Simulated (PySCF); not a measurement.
## Electronic structure of C$_{5}$H$_{7}$GeN (SMILES [GeH3][c]1ccccn1) in real space

```xyz
14

Ge    2.4725    0.1584   -0.3793
C     0.5461    0.0477   -0.0828
C    -0.1414   -1.0804    0.3428
C    -1.5148   -1.0086    0.5020
C    -2.1528    0.1906    0.2292
C    -1.3803    1.2633   -0.1911
N    -0.0707    1.1956   -0.3422
H     3.0025    1.4104    0.2236
H     2.7798    0.1893   -1.8385
H     3.1850   -1.0188    0.2105
H     0.4023   -1.9932    0.5447
H    -2.0776   -1.8700    0.8336
H    -3.2213    0.2926    0.3407
H    -1.8300    2.2228   -0.4153
```

Geometry: GFN2-xTB.

Level of theory: PySCF 2.14.0, PBE0/def2-SVPD, SCF density, gas phase.

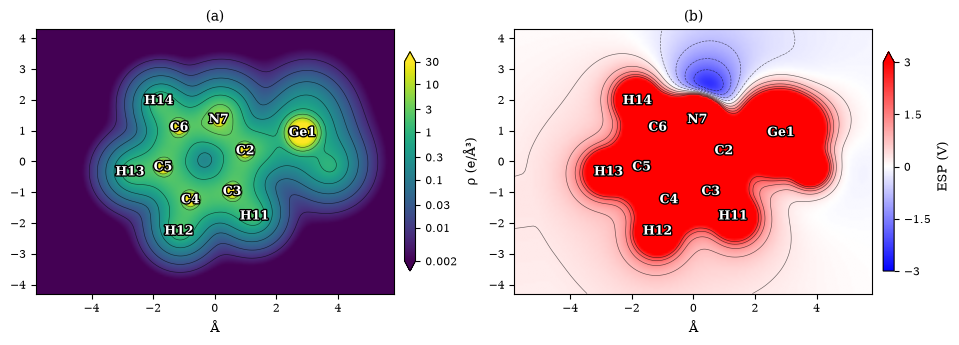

Figure 1. (a) electron density; (b) electrostatic potential on the plane of atoms C2, C3 and C4.

> Describe what can be read from this map.

Atoms in the plane: Ge, C, N and H.
C–N (1.32 Å): ρ is about 2.5 e/Å³ halfway.
C–C (1.38 Å): ρ is about 2.1 e/Å³ halfway.
C–Ge (1.95 Å): ρ is about 0.9 e/Å³ halfway.
C–H (1.08 Å): ρ at the midpoint is about 2 e/Å³.
In this plane, outside the dense part of the molecule, the potential is most negative (−2.4 V) near N7.

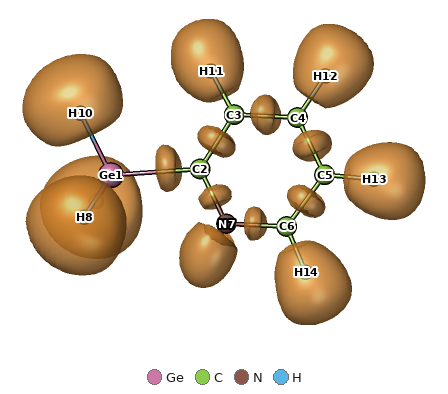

Figure 2. Isosurface of the ELF at 0.8 (orange), seen across its widest extent. Core shells and regions of very low density are left out.

> Identify the bonds, lone pairs and shells in this picture.

At this value the surface marks out four regions between bonded C–C atoms (shared pairs), two regions between bonded C–N atoms (shared pairs), seven regions around hydrogen nuclei, one lobe of the valence shell of C pointing towards Ge (polar bonds) and one lobe on N, pointing away from the bonds (lone pairs). Along the contacts the grid gives the following. C–N (1.32 Å): the ELF peaks at about 0.90 between the atoms: localised, covalent bonding. C–C (1.38 Å): the ELF peaks at about 0.95 between the atoms, as expected for localised, covalent bonding.

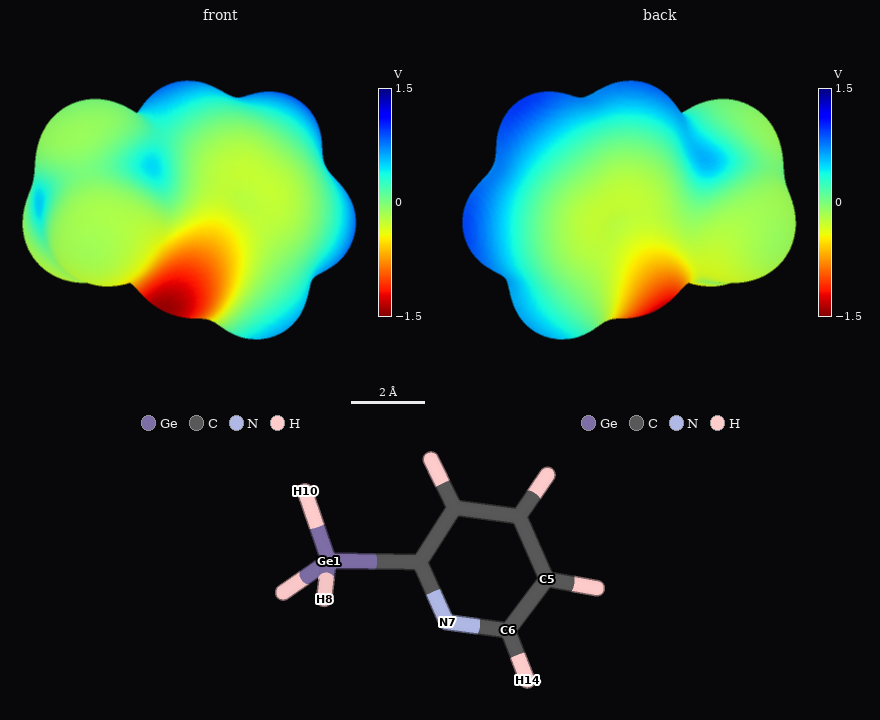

Figure 3. The electrostatic potential painted on the density surface at 0.001 e/bohr³, seen from the front and from behind; red is negative and blue positive. The bare structure is drawn below in the same view.

> Describe the electrostatic potential map.

The most negative region (about −1.4 V, or −32 kcal/mol for a unit charge) lies over N7, the most positive (about +0.9 V, or +21 kcal/mol for a unit charge) over H12 and H13. N7 is a likely acceptor of a hydrogen bond.

> What dipole moment does the calculation give?

Its dipole moment is 2.44 D.

The TDDFT PBE0/def2-SVPD run behind this (14 atoms in its input) took 42 s (wall time) on one thread of Arm Neoverse V1, with a peak memory of 0.97 GiB. The host was shared with other jobs, which can slow a run.
